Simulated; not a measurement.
## Run report: HfHO$_{2}$, geometry relaxation (part 1 of 2)

HfHO$_{2}$ (slab, 4 atoms in the cell), computed with DFT PBE+D3(BJ), scalar-relativistic, plane waves, PAW, PAW set soft_1, spin-polarised.

The input holds or restrains some coordinates.

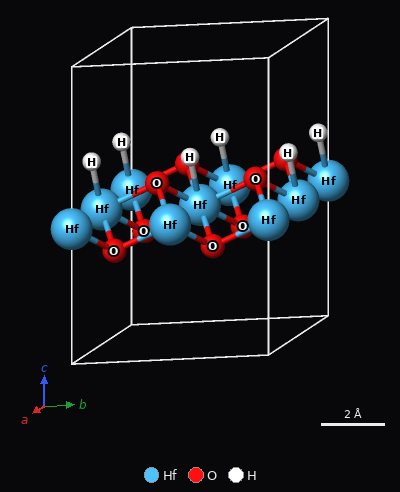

Fig. 1: The structure as given in the input (ball-and-stick view of the 2 × 2 repeat of the cell, with the vacuum cut short, seen slightly off an axis).

**Input**
```yaml
crystal:
  lattice:
    - [3.2429183255, 0.0, 0.0]
    - [-1.6214591628, 2.8084496523, 0.0]
    - [0.0, 0.0, 17.4470812352]
  atoms:
    - { symbol: Hf, position: [0.0, 0.0, 0.2850643354] }
    - { symbol: O, position: [0.3333333333, 0.6666666667, 0.340863962] }
    - { symbol: O, position: [0.6666666667, 0.3333333333, 0.2292647089] }
    - { symbol: H, position: [0.3333333333, 1.0, 0.3874097412], spin: 1.0 }
basis:
  ecutwfc: 420
kpoints:
  mp_grid: { grid: [9, 9, 1] }
hamiltonian:
  xc: pbe
  pseudopotentials: { kind: paw, paw: { folder: soft_1 } }
  dispersion: d3bj
scf:
  occupations: { method: gaussian, width: 0.05 }
output:
  forces: true
  eigenvalues: true
  populations: true
magnetization:
  spin_polarized: true
relax:
  adjacent_minimum: "off"
  f_tol: 0.025
  max_steps: 16
  constraints: [{ sites: [0, 1, 2] }, { sites: [3], fix: xy }]
efield:
  axis: 3
  dipole_correction: true
  ramp_width: 0.04
```

Run on 1 thread of Intel Xeon (Granite Rapids), 32 GiB of memory available, shared host.

Launched with:
```bash
dft run input.yaml --threads 1 --pin off --max-ram 3072MiB --backend cpu --events-out ev --progress --plain --runs-dir out
```

**Log**
```
Engine: dft, x86_64-unknown-linux-gnu
Pseudopotentials: kind: paw
Pseudopotential: Hf, paw, valence charge 26, recommended cutoff 420 eV (normal), [file]
Pseudopotential: O, paw, valence charge 6, recommended cutoff 420 eV (normal), [file]
Pseudopotential: H, paw, valence charge 1, recommended cutoff 420 eV (normal), [file]
Functional definition: PBE
  parameter kappa = 0.804
  parameter beta = 0.06672455060314922
  exchange = pbe_x(kappa = kappa, mu = beta*pi^2/3)
  correlation = pbe_c(beta = beta)
Crystal: 4 atoms, lattice volume = 158.901 Å³
Basis set: ecut = 420 eV, 3179 PW (Γ), exchange–correlation on 48×48×240 points (8 copies of the dense FFT grid, shifted against one another)
Bands: 24, of which v1, the nominal top of the filled ones, is band 20 counted from 1 (19 counted from 0)
Symmetry: 1 space group operations
k-points: 41 of 81 (time reversal used)
Non-local potential: Hf, projectors of the file, l = 0: 3, l = 1: 2, l = 2: 2, l = 3: 3
Non-local potential: O, projectors of the file, l = 0: 2, l = 1: 2, l = 2: 1
Non-local potential: H, projectors of the file, l = 0: 2, l = 1: 1
PAW form: soft (Blöchl's): semilocal exchange-correlation on the pseudo side does not see the compensation charge
PAW one-centre angular grid: Hf, 590 points (default); XC on 64 Gauss nodes
PAW one-centre angular grid: O, 110 points (default); XC on 64 Gauss nodes
PAW one-centre angular grid: H, 110 points (default); XC on 64 Gauss nodes
Initial density: superposition of atomic densities (neutral atoms: chi_scale 0, normalization atom)
Starting moments: Σ|m| = 1 μB on 1 of 4 sites
Initial wavefunctions: pseudopotential atomic-orbital guess
Functional: x = pbe(κ = 0.804, μ = 0.2195149727645171), c = pbe(β = 0.06672455060314922)
SCF iter   1: F=—  HF=-16878.613760 eV  |F-HF|=—  |Δ(HF+E_count)|=         —  Δρ=4.82e-2 (↑4.82e-2 ↓4.34e-2)  dr2=1.36e1  dr2_m=7.98e-2  M=1.000 μB ∫|m|=1.003 μB  β_m=0.30  ethr=3.10e-3  p=0.000 e·Å  D=1.61e-8 V/Å  ΔV_dip=-0.00 eV  dr2_dipole=3.65e-3  V_vac-E_F(+/−)=5.95/5.95 eV  ⟨swp⟩=6.5  Hψ=9291  notcnv=0
efield: sawtooth ramp at fractional position 0.7883 (placed from the atoms, in the widest stretch of the axis that holds none; the zero of the levels goes with the place), width 0.0400; the density the first Hamiltonian is built on has a dipole p = 0.000 e·Å; the dipole correction subtracts the counter field D = 1.61e-8 V/Å, which shifts the + side's vacuum level by -0.00 eV against the − side's; the planar-averaged density in the ramp window peaks in size at 7.2e-6 e/Å³
preconditioner: auto → none  [insulator: Δε(μ)=0.643 eV  Ē_g=17.795 eV  σ=0.050 eV  W_gap=1.00  n_scr=10 (ndim 8)  ℏωp=17.9 eV  f_vac=0.693  D(μ)=0.00/eV (n_scr^D=0)  ε∞_Penn≈2.0]
SCF iter   2: F=—  HF=-16875.098925 eV  |F-HF|=—  |Δ(HF+E_count)|=    3.51e0  Δρ=1.49e-2 (↑1.17e-2 ↓1.49e-2)  dr2=4.77e-1  dr2_m=7.19e-2  M=1.000 μB ∫|m|=1.002 μB  β_m=0.30  ethr=3.10e-3  p=0.024 e·Å  D=2.74e-2 V/Å  ΔV_dip=-0.48 eV  dr2_dipole=1.30e-4  V_vac-E_F(+/−)=4.77/5.25 eV  ⟨swp⟩=3.6  Hψ=5194  notcnv=0  defer=41  κ⁻¹=1.0e0(r=1)
SCF iter   3: F=—  HF=-16875.096523 eV  |F-HF|=—  |Δ(HF+E_count)|=   2.40e-3  Δρ=1.10e-2 (↑7.85e-3 ↓1.10e-2)  dr2=1.87e-1  dr2_m=4.77e-2  M=1.000 μB ∫|m|=1.003 μB  β_m=0.30  ethr=1.22e-3  p=0.019 e·Å  D=2.22e-2 V/Å  ΔV_dip=-0.39 eV  dr2_dipole=5.90e-5  V_vac-E_F(+/−)=4.36/4.75 eV  ⟨swp⟩=2.4  Hψ=3549  notcnv=0  defer=40  κ⁻¹=7.7e-3(r=2)
SCF iter   4: F=—  HF=-16875.127679 eV  |F-HF|=—  |Δ(HF+E_count)|=   3.12e-2  Δρ=6.35e-3 (↑4.86e-3 ↓6.35e-3)  dr2=2.59e-2  dr2_m=3.30e-2  M=1.000 μB ∫|m|=1.003 μB  β_m=0.30  ethr=4.79e-4  p=0.013 e·Å  D=1.52e-2 V/Å  ΔV_dip=-0.26 eV  dr2_dipole=3.59e-4  V_vac-E_F(+/−)=4.07/4.34 eV  ⟨swp⟩=3.0  Hψ=3495  notcnv=0  defer=40  κ⁻¹=1.9e-3(r=3)
SCF iter   5: F=—  HF=-16875.154659 eV  |F-HF|=—  |Δ(HF+E_count)|=   2.70e-2  Δρ=4.14e-3 (↑3.85e-3 ↓4.14e-3)  dr2=8.48e-3  dr2_m=2.16e-2  M=1.000 μB ∫|m|=1.003 μB  β_m=0.30  ethr=6.65e-5  p=0.002 e·Å  D=2.47e-3 V/Å  ΔV_dip=-0.04 eV  dr2_dipole=9.77e-4  V_vac-E_F(+/−)=4.08/4.12 eV  ⟨swp⟩=2.4  Hψ=3202  notcnv=0  defer=40  κ⁻¹=1.6e-3(r=4)
SCF iter   6: F=—  HF=-16875.168315 eV  |F-HF|=—  |Δ(HF+E_count)|=   1.37e-2  Δρ=3.12e-3 (↑3.08e-3 ↓3.12e-3)  dr2=1.37e-3  dr2_m=1.35e-2  M=1.000 μB ∫|m|=1.004 μB  β_m=0.30  ethr=2.17e-5  p=0.009 e·Å  D=1.03e-2 V/Å  ΔV_dip=-0.18 eV  dr2_dipole=2.35e-5  V_vac-E_F(+/−)=4.05/4.23 eV  ⟨swp⟩=2.0  Hψ=3131  notcnv=0  defer=40  κ⁻¹=1.1e-4(r=5)
SCF iter   7: F=—  HF=-16875.176740 eV  |F-HF|=—  |Δ(HF+E_count)|=   8.43e-3  Δρ=2.46e-3 (↑2.46e-3 ↓2.40e-3)  dr2=3.73e-4  dr2_m=8.46e-3  M=1.000 μB ∫|m|=1.004 μB  β_m=1.20  ethr=3.50e-6  p=0.008 e·Å  D=8.64e-3 V/Å  ΔV_dip=-0.15 eV  dr2_dipole=6.32e-8  V_vac-E_F(+/−)=4.08/4.23 eV  ⟨swp⟩=2.0  Hψ=3574  notcnv=0  defer=40
Mixer restart at iter 7: flushing history
spin-set hold released at iteration 7 (site moments contracting): the magnetisation degrees of freedom join the quasi-Newton model from the next iteration; the mixer history was flushed
SCF iter   8: F=—  HF=-16875.188050 eV  |F-HF|=—  |Δ(HF+E_count)|=   1.13e-2  Δρ=6.59e-4 (↑5.48e-4 ↓6.59e-4)  dr2=9.37e-4  dr2_m=2.21e-4  M=1.000 μB ∫|m|=1.007 μB  β_m=1.20  ethr=9.57e-7  p=0.007 e·Å  D=8.53e-3 V/Å  ΔV_dip=-0.15 eV  dr2_dipole=5.49e-6  V_vac-E_F(+/−)=4.10/4.25 eV  ⟨swp⟩=3.6  Hψ=5242  notcnv=0  defer=40  κ⁻¹=1.0e0(r=1)
density mixer auto → broyden: gapped, with few screened modes (density of states about μ 0.41 of a free-electron gas's, 10 screened modes)
SCF iter   9: F=—  HF=-16875.188744 eV  |F-HF|=—  |Δ(HF+E_count)|=   6.95e-4  Δρ=3.36e-4 (↑3.19e-4 ↓3.36e-4)  dr2=3.83e-4  dr2_m=1.10e-5  M=1.000 μB ∫|m|=1.007 μB  β_m=1.20  ethr=9.57e-7  p=0.008 e·Å  D=9.67e-3 V/Å  ΔV_dip=-0.17 eV  dr2_dipole=2.73e-5  V_vac-E_F(+/−)=4.11/4.28 eV  ⟨swp⟩=2.1  Hψ=3326  notcnv=0  defer=40  κ⁻¹=1.4e-1(r=2)
SCF iter  10: F=—  HF=-16875.189178 eV  |F-HF|=—  |Δ(HF+E_count)|=   4.33e-4  Δρ=2.46e-4 (↑2.46e-4 ↓2.22e-4)  dr2=1.89e-4  dr2_m=1.09e-6  M=1.000 μB ∫|m|=1.007 μB  β_m=1.20  ethr=9.57e-7  p=0.007 e·Å  D=7.63e-3 V/Å  ΔV_dip=-0.13 eV  dr2_dipole=6.17e-6  V_vac-E_F(+/−)=4.12/4.25 eV  ⟨swp⟩=2.0  Hψ=2438  notcnv=0  defer=40  κ⁻¹=2.7e-2(r=3)
SCF iter  11: F=—  HF=-16875.189615 eV  |F-HF|=—  |Δ(HF+E_count)|=   4.37e-4  Δρ=1.19e-4 (↑1.14e-4 ↓1.19e-4)  dr2=3.63e-5  dr2_m=9.33e-7  M=1.000 μB ∫|m|=1.007 μB  β_m=1.20  ethr=4.85e-7  p=0.007 e·Å  D=8.14e-3 V/Å  ΔV_dip=-0.14 eV  dr2_dipole=1.45e-6  V_vac-E_F(+/−)=4.12/4.26 eV  ⟨swp⟩=2.0  Hψ=3083  notcnv=0  defer=40  κ⁻¹=6.5e-3(r=4)
SCF iter  12: F=—  HF=-16875.189824 eV  |F-HF|=—  |Δ(HF+E_count)|=   2.10e-4  Δρ=3.07e-5 (↑2.92e-5 ↓3.07e-5)  dr2=2.29e-6  dr2_m=7.42e-8  M=1.000 μB ∫|m|=1.007 μB  β_m=1.20  ethr=4.01e-8  p=0.007 e·Å  D=7.63e-3 V/Å  ΔV_dip=-0.13 eV  dr2_dipole=3.41e-8  V_vac-E_F(+/−)=4.13/4.26 eV  ⟨swp⟩=11.7  Hψ=12162  notcnv=0  κ⁻¹=2.3e-4(r=5)
SCF iter  13: F=-16875.189850 eV  HF=-16875.189842 eV  |F-HF|=7.37e-6  |Δ(HF+E_count)|=   1.83e-5  Δρ=1.57e-5 (↑1.57e-5 ↓1.48e-5)  dr2=5.11e-7  dr2_m=2.09e-8  M=1.000 μB ∫|m|=1.007 μB  ethr=5.87e-9  p=0.007 e·Å  D=7.53e-3 V/Å  ΔV_dip=-0.13 eV  dr2_dipole=7.75e-10  V_vac-E_F(+/−)=4.13/4.26 eV  ⟨swp⟩=3.8  Hψ=7774  notcnv=0
SCF 1 converged in 13 iterations: F = -16875.189850 eV  dr2 = 5.11e-7
  greatest PAW one-centre occupation: 0.999 electrons in one spin orbital (limit 2), on the Hf atom at site 0 (counted from 0), in its partial waves of l = 0
relax step   1: F+E_penalty+E_count = -16875.18984978 eV  Δ(F+E_penalty+E_count) = +0.000e0 eV  max|allowed force component| = 5.939e-1 eV/Å  Δτ_max = 0.0000 Å  (13 SCF iters, dr2 threshold 1.56e-5 eV, accepted)
Initial density: handed on by an earlier stage of this run
Starting moments: Σ|m| = 1 μB on 1 of 4 sites; this step starts from the density that it was given
Initial wavefunctions: those handed on with the density
iter 1 solved again at ethr=3.19e-5 eV; its pass at ethr=3.10e-3 eV (dr2=1.25e-2 eV) is discarded
SCF iter   1: F=—  HF=-16875.222874 eV  |F-HF|=—  |Δ(HF+E_count)|=         —  Δρ=1.96e-3 (↑1.96e-3 ↓1.61e-3)  dr2=1.24e-2  dr2_m=2.87e-3  M=1.000 μB ∫|m|=1.009 μB  β_m=1.20  ethr=3.19e-5  p=0.007 e·Å  D=7.53e-3 V/Å  ΔV_dip=-0.13 eV  dr2_dipole=1.82e-3  V_vac-E_F(+/−)=4.19/4.32 eV  ⟨swp⟩=1.5  Hψ=6634  notcnv=0  defer=39
efield: sawtooth ramp at fractional position 0.7883 (handed on by an earlier solve), width 0.0400; the density the first Hamiltonian is built on has a dipole p = 0.007 e·Å; the dipole correction subtracts the counter field D = 7.53e-3 V/Å, which shifts the + side's vacuum level by -0.13 eV against the − side's; the planar-averaged density in the ramp window peaks in size at 5.6e-6 e/Å³
preconditioner: auto → none  [insulator: Δε(μ)=0.372 eV  Ē_g=17.423 eV  σ=0.050 eV  W_gap=1.00  n_scr=10 (ndim 8)  ℏωp=17.9 eV  f_vac=0.711  D(μ)=0.00/eV (n_scr^D=0)  ε∞_Penn≈2.1]
SCF iter   2: F=—  HF=-16875.227468 eV  |F-HF|=—  |Δ(HF+E_count)|=   4.59e-3  Δρ=9.21e-4 (↑9.21e-4 ↓8.79e-4)  dr2=5.84e-3  dr2_m=2.69e-4  M=1.000 μB ∫|m|=1.007 μB  β_m=1.20  ethr=3.19e-5  p=-0.010 e·Å  D=-1.18e-2 V/Å  ΔV_dip=0.21 eV  dr2_dipole=7.63e-4  V_vac-E_F(+/−)=4.33/4.13 eV  ⟨swp⟩=2.5  Hψ=3409  notcnv=0  defer=39  κ⁻¹=1.0e0(r=1)
density mixer auto → broyden: gapped, with few screened modes (density of states about μ 0.37 of a free-electron gas's, 10 screened modes)
SCF iter   3: F=—  HF=-16875.227259 eV  |F-HF|=—  |Δ(HF+E_count)|=   2.09e-4  Δρ=5.32e-4 (↑5.32e-4 ↓5.32e-4)  dr2=1.24e-3  dr2_m=2.34e-6  M=1.000 μB ∫|m|=1.007 μB  β_m=1.20  ethr=1.50e-5  p=-0.003 e·Å  D=-3.48e-3 V/Å  ΔV_dip=0.06 eV  dr2_dipole=6.62e-5  V_vac-E_F(+/−)=4.30/4.24 eV  ⟨swp⟩=2.0  Hψ=2763  notcnv=0  defer=40  κ⁻¹=4.4e-2(r=2)
SCF iter   4: F=—  HF=-16875.227343 eV  |F-HF|=—  |Δ(HF+E_count)|=   8.38e-5  Δρ=3.06e-4 (↑2.69e-4 ↓3.06e-4)  dr2=2.75e-4  dr2_m=3.11e-6  M=1.000 μB ∫|m|=1.007 μB  β_m=1.20  ethr=3.18e-6  p=-0.005 e·Å  D=-5.80e-3 V/Å  ΔV_dip=0.10 eV  dr2_dipole=9.40e-6  V_vac-E_F(+/−)=4.32/4.22 eV  ⟨swp⟩=1.9  Hψ=2401  notcnv=0  defer=40  κ⁻¹=6.8e-3(r=3)
SCF iter   5: F=—  HF=-16875.227478 eV  |F-HF|=—  |Δ(HF+E_count)|=   1.36e-4  Δρ=1.01e-4 (↑1.01e-4 ↓9.23e-5)  dr2=2.58e-5  dr2_m=2.94e-7  M=1.000 μB ∫|m|=1.007 μB  β_m=1.20  ethr=7.04e-7  p=-0.004 e·Å  D=-4.69e-3 V/Å  ΔV_dip=0.08 eV  dr2_dipole=4.44e-7  V_vac-E_F(+/−)=4.32/4.24 eV  ⟨swp⟩=2.0  Hψ=2704  notcnv=0  defer=40  κ⁻¹=7.8e-4(r=4)
SCF iter   6: F=-16875.227491 eV  HF=-16875.227488 eV  |F-HF|=2.44e-6  |Δ(HF+E_count)|=   9.75e-6  Δρ=4.22e-5 (↑4.04e-5 ↓4.22e-5)  dr2=4.35e-6  dr2_m=3.37e-8  M=1.000 μB ∫|m|=1.007 μB  ethr=5.65e-8  p=-0.004 e·Å  D=-4.77e-3 V/Å  ΔV_dip=0.08 eV  dr2_dipole=1.31e-7  V_vac-E_F(+/−)=4.32/4.23 eV  ⟨swp⟩=10.0  Hψ=10280  notcnv=0
SCF 2 converged in 6 iterations: F = -16875.227491 eV  dr2 = 4.35e-6
relax step   2: F+E_penalty+E_count = -16875.22749062 eV  Δ(F+E_penalty+E_count) = -3.764e-2 eV  max|allowed force component| = 5.323e-1 eV/Å  Δτ_max = 0.0676 Å  (6 SCF iters, dr2 threshold 2.20e-5 eV, accepted)
[... from here on the SCF iterations and repeated set-up lines of each step are left out, up to the last step ...]
SCF 3 converged in 7 iterations: F = -16875.341810 eV  dr2 = 4.55e-6
relax step   3: F+E_penalty+E_count = -16875.34180986 eV  Δ(F+E_penalty+E_count) = -1.143e-1 eV  max|allowed force component| = 6.576e-1 eV/Å  Δτ_max = 0.1950 Å  (7 SCF iters, dr2 threshold 1.77e-5 eV, accepted)
SCF 4 converged in 7 iterations: F = -16875.465707 eV  dr2 = 3.66e-6
relax step   4: F+E_penalty+E_count = -16875.46570710 eV  Δ(F+E_penalty+E_count) = -1.239e-1 eV  max|allowed force component| = 5.988e-1 eV/Å  Δτ_max = 0.1950 Å  (7 SCF iters, dr2 threshold 1.00e-4 eV, accepted)
SCF 5 converged in 7 iterations: F = -16875.574279 eV  dr2 = 1.51e-6
relax step   5: F+E_penalty+E_count = -16875.57427921 eV  Δ(F+E_penalty+E_count) = -1.086e-1 eV  max|allowed force component| = 5.051e-1 eV/Å  Δτ_max = 0.1950 Å  (7 SCF iters, dr2 threshold 1.00e-4 eV, accepted)
SCF 6 converged in 7 iterations: F = -16875.660153 eV  dr2 = 1.10e-6
relax step   6: F+E_penalty+E_count = -16875.66015297 eV  Δ(F+E_penalty+E_count) = -8.587e-2 eV  max|allowed force component| = 3.730e-1 eV/Å  Δτ_max = 0.1950 Å  (7 SCF iters, dr2 threshold 1.00e-4 eV, accepted)
SCF 7 converged in 7 iterations: F = -16875.721410 eV  dr2 = 1.65e-6
relax step   7: F+E_penalty+E_count = -16875.72141011 eV  Δ(F+E_penalty+E_count) = -6.126e-2 eV  max|allowed force component| = 2.435e-1 eV/Å  Δτ_max = 0.2000 Å  (7 SCF iters, dr2 threshold 7.59e-5 eV, accepted)
SCF 8 converged in 7 iterations: F = -16875.759475 eV  dr2 = 1.30e-6
relax step   8: F+E_penalty+E_count = -16875.75947461 eV  Δ(F+E_penalty+E_count) = -3.806e-2 eV  max|allowed force component| = 1.427e-1 eV/Å  Δτ_max = 0.2000 Å  (7 SCF iters, dr2 threshold 2.53e-5 eV, accepted)
SCF 9 converged in 9 iterations: F = -16875.780520 eV  dr2 = 1.99e-8
relax step   9: F+E_penalty+E_count = -16875.78052040 eV  Δ(F+E_penalty+E_count) = -2.105e-2 eV  max|allowed force component| = 7.250e-2 eV/Å  Δτ_max = 0.2000 Å  (9 SCF iters, dr2 threshold 6.99e-6 eV, accepted)
SCF 10 converged in 9 iterations: F = -16875.790228 eV  dr2 = 8.77e-9
relax step  10: F+E_penalty+E_count = -16875.79022790 eV  Δ(F+E_penalty+E_count) = -9.708e-3 eV  max|allowed force component| = 2.818e-2 eV/Å  Δτ_max = 0.2000 Å  (9 SCF iters, dr2 threshold 1.36e-6 eV, accepted)
SCF 11 converged in 11 iterations: F = -16875.792558 eV  dr2 = 4.69e-11
relax step  11: F+E_penalty+E_count = -16875.79255792 eV  Δ(F+E_penalty+E_count) = -2.330e-3 eV  max|allowed force component| = 1.073e-2 eV/Å  Δτ_max = 0.1230 Å  (11 SCF iters, accepted)
```

The PBE+D3(BJ) relaxation behind this (4 atoms in its input) took 3.8 min of wall time on one thread of Intel Xeon 6975P-C (Granite Rapids). The machine was shared with other jobs. The program was a development build.
